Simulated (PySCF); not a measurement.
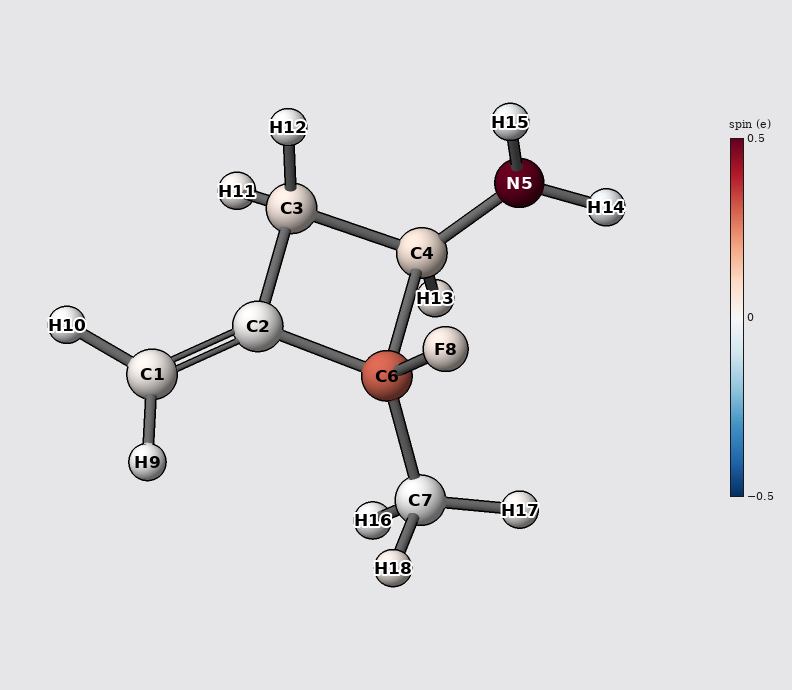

Atoms are coloured by their Mulliken spin populations. Charge +1, doublet. The geometry was computed by an optimisation with GFN2-xTB. No frequency run is at hand to confirm it as a minimum. Level of theory: UKS B3LYP, pcH-1 on C F H N, non-relativistic (PySCF 2.14.0).

Give the Mulliken spin populations atom by atom.

```json
{"atom": "C1", "value (e)": "0.02"}
{"atom": "C2", "value (e)": "0.01"}
{"atom": "C3", "value (e)": "0.04"}
{"atom": "C4", "value (e)": "0.06"}
{"atom": "N5", "value (e)": "0.50"}
{"atom": "C6", "value (e)": "0.29"}
{"atom": "C7", "value (e)": "0.00"}
{"atom": "F8", "value (e)": "0.04"}
{"atom": "H9", "value (e)": "0.00"}
{"atom": "H10", "value (e)": "0.00"}
{"atom": "H11", "value (e)": "0.01"}
{"atom": "H12", "value (e)": "0.00"}
{"atom": "H13", "value (e)": "0.03"}
{"atom": "H14", "value (e)": "−0.02"}
{"atom": "H15", "value (e)": "−0.02"}
{"atom": "H16", "value (e)": "0.00"}
{"atom": "H17", "value (e)": "0.01"}
{"atom": "H18", "value (e)": "0.03"}
```

Mulliken values depend strongly on the basis set.

Run time: the PySCF run behind this (18 atoms in its input) took 85 s of wall time on one thread of Arm Neoverse V1, with a peak memory of 0.98 GiB. The host was shared with other jobs.
